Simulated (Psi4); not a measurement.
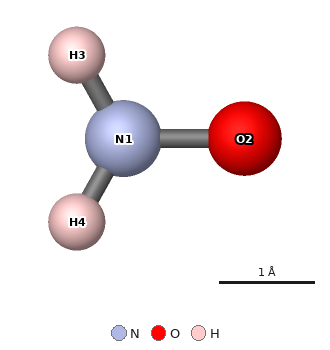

**Figure 1.** The structure as given in the input (ball-and-stick view, seen on its broad side; atoms are numbered from 1 in the order of the input).

## Run report: NH₂O, field calculation

NH₂O, multiplicity 2, SMILES N[O], computed with OMP2/def2-SVPD, UHF, in an applied electric field (Psi4 1.11).

The geometry comes from this level: GFN2-xTB.

## Input (input.in)
```
memory 1.6 GB

molecule {
  0 2
  N     -0.02855376     0.07768664    -0.20324004
  O      1.51996341     0.67506686     1.54919748
  H     -1.83002968     0.73795695    -0.09465638
  H      0.33862002    -1.49071045    -1.25130105
  units au
  symmetry c1
  no_reorient
  no_com
}

set {
  reference      uhf
  mp2_type       df
  scf_type       df
  perturb_h      true
  perturb_with   dipole
  perturb_dipole [0.0, 0.0, 0.001]
}

result, w = energy('omp2/def2-SVPD', return_wfn=True)
```

Machine: 1 thread of Intel Xeon (Granite Rapids), 64 GiB of memory available, shared host.

Run as:
```bash
psi4 -i input.in -o input.out -n 1
```

## Log
```
Psi4 1.11 release

    For method 'OMP2', SCF Algorithm Type (re)set to DISK_DF.

   => Loading Basis Set <=

    Name: DEF2-SVPD
    Role: ORBITAL
    Keyword: BASIS

         ---------------------------------------------------------
                                   SCF
                              UHF Reference
                        1 Threads,   1525 MiB Core
         ---------------------------------------------------------

  ==> Geometry <==

    Molecular point group: c1
    Full point group: C1

    Geometry (in Bohr), charge = 0, multiplicity = 2:

       Center              X                  Y                   Z               Mass
    ------------   -----------------  -----------------  -----------------  -----------------
         N           -0.028553760000     0.077686640000    -0.203240040000    14.003074004430
         O            1.519963410000     0.675066860000     1.549197480000    15.994914619570
         H           -1.830029680000     0.737956950000    -0.094656380000     1.007825032230
         H            0.338620020000    -1.490710450000    -1.251301050000     1.007825032230

  Running in c1 symmetry.

  Rotational constants: A =     10.06223  B =      0.70307  C =      0.66347 [cm^-1]
  Rotational constants: A = 301658.16029  B =  21077.60828  C =  19890.27571 [MHz]
  Nuclear repulsion =   35.084359116026540

  Charge       = 0
  Multiplicity = 2
  Electrons    = 17
  Nalpha       = 9
  Nbeta        = 8

  ==> Algorithm <==

  SCF Algorithm Type is DISK_DF.
  DIIS enabled.
  MOM disabled.
  Fractional occupation disabled.
  Guess Type is SAD.
  Energy threshold   = 1.00e-08
  Density threshold  = 1.00e-08
  Integral threshold = 1.00e-12

  ==> Primary Basis <==

  Basis Set: DEF2-SVPD
    Blend: DEF2-SVPD
    Number of shells: 25
    Number of basis functions: 59
    Number of Cartesian functions: 63
    Spherical Harmonics?: true
    Max angular momentum: 2

   => Loading Basis Set <=

    Name: (DEF2-SVPD AUX)
    Role: JKFIT
    Keyword: DF_BASIS_SCF

  ==> Integral Setup <==

  ==> DiskDFJK: Density-Fitted J/K Matrices <==

    J tasked:                  Yes
    K tasked:                  Yes
    wK tasked:                  No
    Integrals threads:           1
    Memory [MiB]:             1144
    Algorithm:                Core
    Integral Cache:           SAVE
    Schwarz Cutoff:          1E-12
    Fitting Condition:       1E-10

   => Auxiliary Basis Set <=

  Basis Set: (DEF2-SVPD AUX)
    Blend: DEF2-UNIVERSAL-JKFIT
    Number of shells: 62
    Number of basis functions: 190
    Number of Cartesian functions: 226
    Spherical Harmonics?: true
    Max angular momentum: 4

  Perturbing V by 0.001000 mu(z).
  Minimum eigenvalue in the overlap matrix is 3.2962467614E-04.
  Reciprocal condition number of the overlap matrix is 5.0374152587E-05.
    Using symmetric orthogonalization.

  ==> Pre-Iterations <==

  SCF Guess: Superposition of Atomic Densities via on-the-fly atomic UHF (no occupation information).

   -------------------------
    Irrep   Nso     Nmo
   -------------------------
     A         59      59
   -------------------------
    Total      59      59
   -------------------------

  ==> Iterations <==

                           Total Energy        Delta E     RMS |[F,P]|

   @DF-UHF iter SAD:  -129.66578285451487   -1.29666e+02   0.00000e+00
   @DF-UHF iter   1:  -130.22249644128340   -5.56714e-01   6.39329e-03 DIIS/ADIIS
   @DF-UHF iter   2:  -130.27099528660196   -4.84988e-02   4.59826e-03 DIIS/ADIIS
   @DF-UHF iter   3:  -130.29749958473647   -2.65043e-02   8.45497e-04 DIIS/ADIIS
   @DF-UHF iter   4:  -130.30075389628456   -3.25431e-03   4.74283e-04 DIIS/ADIIS
   @DF-UHF iter   5:  -130.30225891043415   -1.50501e-03   3.22901e-04 DIIS/ADIIS
   @DF-UHF iter   6:  -130.30341001413632   -1.15110e-03   2.25558e-04 DIIS/ADIIS
   @DF-UHF iter   7:  -130.30412119737559   -7.11183e-04   1.05132e-04 DIIS/ADIIS
   @DF-UHF iter   8:  -130.30428754696965   -1.66350e-04   3.64631e-05 DIIS
   @DF-UHF iter   9:  -130.30430149774276   -1.39508e-05   1.33527e-05 DIIS
   @DF-UHF iter  10:  -130.30430269216737   -1.19442e-06   4.64965e-06 DIIS
   @DF-UHF iter  11:  -130.30430283733591   -1.45169e-07   1.53761e-06 DIIS
   @DF-UHF iter  12:  -130.30430285255710   -1.52212e-08   6.72137e-07 DIIS
   @DF-UHF iter  13:  -130.30430285629814   -3.74104e-09   2.40499e-07 DIIS
   @DF-UHF iter  14:  -130.30430285680922   -5.11079e-10   1.04773e-07 DIIS
   @DF-UHF iter  15:  -130.30430285690431   -9.50990e-11   3.55561e-08 DIIS
   @DF-UHF iter  16:  -130.30430285691432   -1.00044e-11   1.38701e-08 DIIS
   @DF-UHF iter  17:  -130.30430285691563   -1.30740e-12   4.80331e-09 DIIS
  Energy and wave function converged.

  ==> Post-Iterations <==

   @Spin Contamination Metric:   1.902236875E-02
   @S^2 Expected:                7.500000000E-01
   @S^2 Observed:                7.690223688E-01
   @S   Expected:                5.000000000E-01
   @S   Observed:                5.000000000E-01

    Orbital Energies [Eh]
    ---------------------

    Alpha Occupied:

       1A    -20.619002     2A    -15.657157     3A     -1.464200
       4A     -1.064752     5A     -0.766740     6A     -0.704358
       7A     -0.682371     8A     -0.498739     9A     -0.423379

    Alpha Virtual:

      10A      0.117031    11A      0.156662    12A      0.181367
      13A      0.196718    14A      0.212910    15A      0.242792
      16A      0.271619    17A      0.290457    18A      0.304701
      19A      0.389925    20A      0.401015    21A      0.450762
      22A      0.497929    23A      0.533297    24A      0.602834
      25A      0.627000    26A      0.647367    27A      0.667787
      28A      0.668069    29A      0.714226    30A      0.736766
      31A      0.738655    32A      0.768678    33A      0.834222
      34A      1.170626    35A      1.230736    36A      1.230982
      37A      1.301801    38A      1.609230    39A      1.629551
      40A      1.642437    41A      1.732354    42A      1.770708
      43A      1.949805    44A      2.009274    45A      2.122371
      46A      2.132617    47A      2.233073    48A      2.433535
      49A      2.437945    50A      2.693719    51A      2.870210
      52A      3.001755    53A      3.114264    54A      3.122401
      55A      3.375514    56A      3.504908    57A      3.684627
      58A      3.918629    59A      4.197632

    Beta Occupied:

       1A    -20.582729     2A    -15.643327     3A     -1.388676
       4A     -0.990742     5A     -0.754105     6A     -0.652196
       7A     -0.478442     8A     -0.462198

    Beta Virtual:

       9A      0.120051    10A      0.128841    11A      0.157423
      12A      0.185187    13A      0.208595    14A      0.219252
      15A      0.245438    16A      0.273221    17A      0.290920
      18A      0.339286    19A      0.389336    20A      0.407839
      21A      0.456588    22A      0.500656    23A      0.552909
      24A      0.604571    25A      0.642882    26A      0.649837
      27A      0.671075    28A      0.685272    29A      0.728388
      30A      0.741521    31A      0.768020    32A      0.774134
      33A      0.844397    34A      1.186241    35A      1.234304
      36A      1.271108    37A      1.315457    38A      1.625939
      39A      1.644468    40A      1.676272    41A      1.783847
      42A      1.804899    43A      1.957729    44A      2.020910
      45A      2.136808    46A      2.137272    47A      2.241894
      48A      2.437234    49A      2.477324    50A      2.721814
      51A      2.895986    52A      3.037977    53A      3.185326
      54A      3.202215    55A      3.393677    56A      3.577206
      57A      3.705856    58A      3.927692    59A      4.224326

    Final Occupation by Irrep:
              A
    DOCC [     8 ]
    SOCC [     1 ]
    NA   [     9 ]
    NB   [     8 ]

  @DF-UHF Final Energy:  -130.30430285691563

   => Energetics <=

    Nuclear Repulsion Energy =             35.0843591160265404
    One-Electron Energy =                -247.9442105846604534
    Two-Electron Energy =                  82.5555486117182795
    Total Energy =                       -130.3043028569156263

  UHF NO Occupations:
  HONO-2 :    7  A 1.9984910
  HONO-1 :    8  A 1.9932226
  HONO-0 :    9  A 1.0000000
  LUNO+0 :   10  A 0.0067774
  LUNO+1 :   11  A 0.0015090
  LUNO+2 :   12  A 0.0005193
  LUNO+3 :   13  A 0.0004980

Computation Completed

Properties will be evaluated at   0.000000,   0.000000,   0.000000 [a0]

Properties computed using the SCF density matrix

 Multipole Moments:

 ------------------------------------------------------------------------------------
     Multipole            Electronic (a.u.)      Nuclear  (a.u.)        Total (a.u.)
 ------------------------------------------------------------------------------------

 L = 1.  Multiply by 2.5417464519 to convert [e a0] to [Debye]
 Dipole X            :        -11.2677536           10.4684213           -0.7993323
 Dipole Y            :         -5.6232191            5.1915879           -0.4316313
 Dipole Z            :        -10.3056332            9.6249421           -0.6806911
 Magnitude           :                                                    1.1351555

 ------------------------------------------------------------------------------------

	total time  =          1 seconds =       0.02 minutes
  Constructing Basis Sets for DFOCC...

   => Loading Basis Set <=

    Name: (DEF2-SVPD AUX)
    Role: JKFIT
    Keyword: DF_BASIS_SCF

   => Loading Basis Set <=

    Name: (DEF2-SVPD AUX)
    Role: RIFIT
    Keyword: DF_BASIS_CC

  Module DFOCC Options:
  ----------------------------------------------------------------------------
  ACTIVE                        => (empty)
  BASIS_RELATIVISTIC            => (empty)
  BENCH                         => (empty)
  CC_DIIS_MAX_VECS              => (empty)
  CC_DIIS_MIN_VECS              => (empty)
  CC_LAMBDA                     => (empty)
  CC_MAXITER                    => (empty)
  CC_TYPE                       => (empty)
  CHOLESKY                      => FALSE           !
  CHOLESKY_TOLERANCE            => (empty)
  CI_TYPE                       => (empty)
  COMPUT_S2                     => (empty)
  CUBEPROP_BASIS_FUNCTIONS      => (empty)
  CUBEPROP_FILEPATH             => (empty)
  CUBEPROP_ISOCONTOUR_THRESHOLD => (empty)
  CUBEPROP_ORBITALS             => (empty)
  CUBEPROP_TASKS                => (empty)
  CUBIC_BASIS_TOLERANCE         => (empty)
  CUBIC_BLOCK_MAX_POINTS        => (empty)
  CUBIC_GRID_OVERAGE            => (empty)
  CUBIC_GRID_SPACING            => (empty)
  CUTOFF                        => (empty)
  DDX                           => (empty)
  DEBUG                         => (empty)
  DERTYPE                       => (empty)
  DF_BASIS_CC                   => (empty)
  DIE_IF_NOT_CONVERGED          => (empty)
  DKH_ORDER                     => (empty)
  DOCC                          => (empty)
  DO_DIIS                       => (empty)
  DO_LEVEL_SHIFT                => (empty)
  DO_SCS                        => FALSE           !
  DO_SOS                        => FALSE           !
  E3_SCALE                      => (empty)
  EKT_IP                        => (empty)
  EXTERNAL_POTENTIAL_SYMMETRY   => (empty)
  E_CONVERGENCE                 => 1e-06           !
  FREEZE_CORE                   => (empty)
  FREEZE_CORE_POLICY            => (empty)
  FROZEN_DOCC                   => (empty)
  FROZEN_UOCC                   => (empty)
  HESS_TYPE                     => (empty)
  INTEGRAL_CUTOFF               => (empty)
  INTEGRAL_PACKAGE              => (empty)
  LEVEL_SHIFT                   => (empty)
  LINEQ_SOLVER                  => (empty)
  LITERAL_CFOUR                 => (empty)
  LS_THC_BASIS_TOLERANCE        => (empty)
  LS_THC_DF                     => (empty)
  LS_THC_PRUNING_SCHEME         => (empty)
  LS_THC_RADIAL_POINTS          => (empty)
  LS_THC_SPHERICAL_POINTS       => (empty)
  LS_THC_S_EPSILON              => (empty)
  LS_THC_WEIGHTS_TOLERANCE      => (empty)
  MAT_NUM_COLUMN_PRINT          => (empty)
  MAX_MOGRAD_CONVERGENCE        => (empty)
  MAX_RADIAL_MOMENT             => (empty)
  MBIS_D_CONVERGENCE            => (empty)
  MBIS_MAXITER                  => (empty)
  MBIS_PRUNING_SCHEME           => (empty)
  MBIS_RADIAL_POINTS            => (empty)
  MBIS_SPHERICAL_POINTS         => (empty)
  MOLDEN_WITH_VIRTUAL           => (empty)
  MOLDEN_WRITE                  => (empty)
  MO_DIIS_NUM_VECS              => (empty)
  MO_MAXITER                    => (empty)
  MO_STEP_MAX                   => (empty)
  MP2_AMP_TYPE                  => (empty)
  MP2_OS_SCALE                  => (empty)
  MP2_SOS_SCALE                 => (empty)
  MP2_SOS_SCALE2                => (empty)
  MP2_SS_SCALE                  => (empty)
  MP2_TYPE                      => DF              !
  MP_TYPE                       => (empty)
  NAT_ORBS                      => FALSE           !
  NUM_FROZEN_DOCC               => (empty)
  NUM_FROZEN_UOCC               => (empty)
  NUM_GPUS                      => (empty)
  OCC_ORBS_PRINT                => (empty)
  OEPROP                        => (empty)
  OO_SCALE                      => (empty)
  OPT_METHOD                    => (empty)
  ORBITAL_OPTIMIZER_PACKAGE     => (empty)
  ORB_OPT                       => TRUE            !
  ORB_RESP_SOLVER               => (empty)
  ORTH_TYPE                     => (empty)
  PARENT_SYMMETRY               => (empty)
  PCG_BETA_TYPE                 => (empty)
  PCG_CONVERGENCE               => (empty)
  PCG_MAXITER                   => (empty)
  PCM                           => (empty)
  PE                            => (empty)
  PPL_TYPE                      => (empty)
  PRINT                         => (empty)
  PRINT_NOONS                   => (empty)
  PROPERTIES                    => (empty)
  PROPERTIES_ORIGIN             => (empty)
  PUREAM                        => (empty)
  QCHF                          => (empty)
  QC_MODULE                     => (empty)
  RAS1                          => (empty)
  RAS2                          => (empty)
  RAS3                          => (empty)
  RAS4                          => (empty)
  READ_SCF_3INDEX               => (empty)
  REGULARIZATION                => (empty)
  REG_PARAM                     => (empty)
  RELATIVISTIC                  => (empty)
  REMP_A                        => (empty)
  RESTRICTED_DOCC               => (empty)
  RESTRICTED_UOCC               => (empty)
  RMS_MOGRAD_CONVERGENCE        => (empty)
  R_CONVERGENCE                 => (empty)
  SCF_TYPE                      => DISK_DF         !
  SCREENING                     => (empty)
  SCS_TYPE                      => (empty)
  SOCC                          => (empty)
  SOS_TYPE                      => (empty)
  TRIPLES_IABC_TYPE             => (empty)
  WFN                           => (empty)
  WFN_TYPE                      => DF-OMP2         !
  WRITER_FILE_LABEL             => (empty)
  ZORA_BASIS_TOLERANCE          => (empty)
  ZORA_NR_DEBUG                 => (empty)
  ZORA_PRUNING_SCHEME           => (empty)
  ZORA_RADIAL_POINTS            => (empty)
  ZORA_SPHERICAL_POINTS         => (empty)

	Warning: cc_lambda option is changed to TRUE
	For this residual convergence, default PCG convergence is:     1.00e-07
	For this energy convergence, default RMS orbital gradient is:     3.16e-07
	For this energy convergence, default MAX orbital gradient is:     2.00e-06

 ==============================================================================
 ==============================================================================
 ==============================================================================

                      DF-OMP2 (DF-OO-MP2)

 ==============================================================================
 ==============================================================================
 ==============================================================================

	MO Hessian type is changed to 'APPROX_DIAG'
	MO spaces...

	 FC   AOCC   BOCC  AVIR   BVIR   FV
	------------------------------------------
	  0     9     8    50     51     0
	Reading DF integrals from disk ...
	Number of basis functions in the DF-HF basis: 190
	Number of basis functions in the DF-CC basis: 174

	Minimum required memory for amplitudes:      4.63 MB

	Computing DF-MP2 energy using SCF MOs (Canonical DF-MP2)...
	=======================================================================
	Nuclear Repulsion Energy (a.u.)    :    35.08435911602654
	DF-HF Energy (a.u.)                :  -130.30430285691563
	REF Energy (a.u.)                  :  -130.30430285691563
	Alpha-Alpha Contribution (a.u.)    :    -0.04811284564975
	Alpha-Beta Contribution (a.u.)     :    -0.26160658859305
	Beta-Beta Contribution (a.u.)      :    -0.04520405133968
	Scaled_SS Correlation Energy (a.u.):    -0.03110563232981
	Scaled_OS Correlation Energy (a.u.):    -0.31392790631166
	DF-SCS-MP2 Total Energy (a.u.)     :  -130.64933639555710
	DF-SOS-MP2 Total Energy (a.u.)     :  -130.64439142208658
	DF-SCS(N)-MP2 Total Energy (a.u.)  :  -130.46854059561701
	DF-MP2 Correlation Energy (a.u.)   :    -0.35492348558248
	DF-MP2 Total Energy (a.u.)         :  -130.65922634249810
	=======================================================================

	Number of alpha independent-pairs:450
	Number of beta independent-pairs :408

 ==============================================================================
 ================ Performing DF-OMP2 iterations... ============================
 ==============================================================================
	            Minimizing DF-MP2-L Functional
	            ------------------------------
 Iter       E_total           DE           RMS MO Grad      MAX MO Grad      RMS T2
 ----    ---------------    ----------     -----------      -----------     ----------
	successfully fired up coupled DIIS...
   1     -130.6668906882     -7.66e-03       3.22e-03         3.91e-02        3.85e-05
   2     -130.6688840650     -1.99e-03       1.91e-03         2.83e-02        2.06e-05
   3     -130.6701914304     -1.31e-03       1.22e-03         1.99e-02        2.02e-05
   4     -130.6706097111     -4.18e-04       5.65e-04         8.14e-03        1.11e-05
   5     -130.6707779322     -1.68e-04       1.83e-04         1.60e-03        9.27e-06
   6     -130.6707843752     -6.44e-06       7.63e-05         3.74e-04        1.39e-06
   7     -130.6707850266     -6.51e-07       2.85e-05         1.70e-04        2.69e-07
   8     -130.6707851096     -8.31e-08       1.07e-05         1.04e-04        8.28e-08
   9     -130.6707851546     -4.50e-08       3.58e-06         5.02e-05        1.15e-07
  10     -130.6707851577     -3.11e-09       1.81e-06         2.67e-05        3.01e-08
  11     -130.6707851586     -8.57e-10       1.11e-06         1.58e-05        1.40e-08
  12     -130.6707851588     -2.22e-10       5.18e-07         7.79e-06        7.72e-09
  13     -130.6707851589     -1.00e-10       1.50e-07         2.09e-06        6.20e-09
  14     -130.6707851589     -7.56e-12       4.26e-08         3.32e-07        1.91e-09

 ==============================================================================
 ======================== DF-OMP2 ITERATIONS ARE CONVERGED ====================
 ==============================================================================

	Computing MP2 energy using optimized MOs...
	=======================================================================
	Nuclear Repulsion Energy (a.u.)    :    35.08435911602654
	DF-HF Energy (a.u.)                :  -130.30430285691563
	REF Energy (a.u.)                  :  -130.29319263024917
	Alpha-Alpha Contribution (a.u.)    :    -0.05044631690881
	Alpha-Beta Contribution (a.u.)     :    -0.27639590544580
	Beta-Beta Contribution (a.u.)      :    -0.05075030806149
	Scaled_SS Correlation Energy (a.u.):    -0.03373220832343
	Scaled_OS Correlation Energy (a.u.):    -0.33167508653496
	DF-SCS-MP2 Total Energy (a.u.)     :  -130.65859992510758
	DF-SOS-MP2 Total Energy (a.u.)     :  -130.62486771678414
	DF-SCS(N)-MP2 Total Energy (a.u.)  :  -130.47129869019690
	DF-MP2 Correlation Energy (a.u.)   :    -0.36648230374965
	DF-MP2 Total Energy (a.u.)         :  -130.67078516066528
	=======================================================================

	=======================================================================
	================ DF-OMP2 FINAL RESULTS ================================
	=======================================================================
	Nuclear Repulsion Energy (a.u.)    :    35.08435911602654
	DF-HF Energy (a.u.)                :  -130.30430285691563
	REF Energy (a.u.)                  :  -130.29319263024917
	DF-SCS-OMP2 Total Energy (a.u.)    :  -130.65859992510758
	DF-SOS-OMP2 Total Energy (a.u.)    :  -130.62486771678414
	DF-SCS(N)-OMP2 Total Energy (a.u.) :  -130.47129869019690
	DF-OMP2 Correlation Energy (a.u.)  :    -0.36648230200461
	Edfomp2 - Eref (a.u.)              :    -0.37759252867107
	DF-OMP2 Total Energy (a.u.)        :  -130.67078515892024
	=======================================================================

	total time  =          2 seconds =       0.03 minutes

    Psi4 run time: 0:00:03.07
```

## Key numbers

- outcome: converged
- total energy: −130.670785 hartree
- SCF energy: −130.304303 hartree
- MP2 energy: −130.659226 hartree
- correlation energy: −0.366482 hartree
- basis functions: 59
- ⟨S²⟩: 0.769
- wall time: 3.9 s
- peak memory: 0.21 GiB
